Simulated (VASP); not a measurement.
System: WS₂.

```cif
data_structure
_symmetry_space_group_name_H-M 'P 1'
_symmetry_Int_Tables_number 1
_cell_length_a 3.1530
_cell_length_b 3.1530
_cell_length_c 33.4600
_cell_angle_alpha 90.000
_cell_angle_beta 90.000
_cell_angle_gamma 120.000
_cell_volume 288.07
loop_
_atom_site_label
_atom_site_type_symbol
_atom_site_fract_x
_atom_site_fract_y
_atom_site_fract_z
_atom_site_occupancy
S1 S 0.66667 0.33333 0.26898 1
S2 S 0.66667 0.33333 0.36282 1
S3 S 0.33333 0.66667 0.45308 1
S4 S 0.33333 0.66667 0.54692 1
S5 S 0.66667 0.33333 0.63718 1
S6 S 0.66667 0.33333 0.73102 1
W1 W 0.33333 0.66667 0.31590 1
W2 W 0.66667 0.33333 0.50000 1
W3 W 0.33333 0.66667 0.68410 1
```

Not relaxed (largest force 0.5 eV/Å).

All numbers below come from Kohn-Sham DFT of a periodic cell, HSE06, VASP PAW PBE potentials, recommended (VASP 6.6.1).

Question: Predict the valence pseudo-density and electron localisation function between the atoms.

Answer: W–S (2.40 Å): the density is about 0.64 e/Å³ at the midpoint; the ELF peaks at about 0.85 in the valence shell of S, 0.8 Å from its nucleus, and is about 0.50 at the midpoint.

Question: Does the calculation make it a metal, or give it a gap?

Answer: It is gapped, with a Kohn–Sham gap of 2.2 eV on the k-point mesh, an upper bound to the gap of this method.

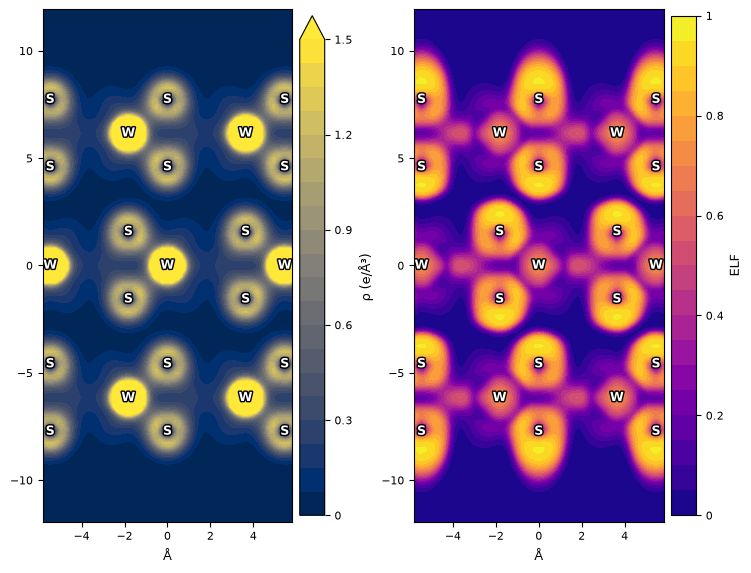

Computed valence pseudo-density and electron localisation function on the (110) plane of the calculation cell, a cut from vacuum to vacuum, in this order. 

Timing: the VASP run behind this took 27 min on one MPI rank of Intel Xeon Platinum 8559C (Emerald Rapids). Command: `mpirun -np 1 vasp_std > vasp.out`. The host was shared, so the time is rough.
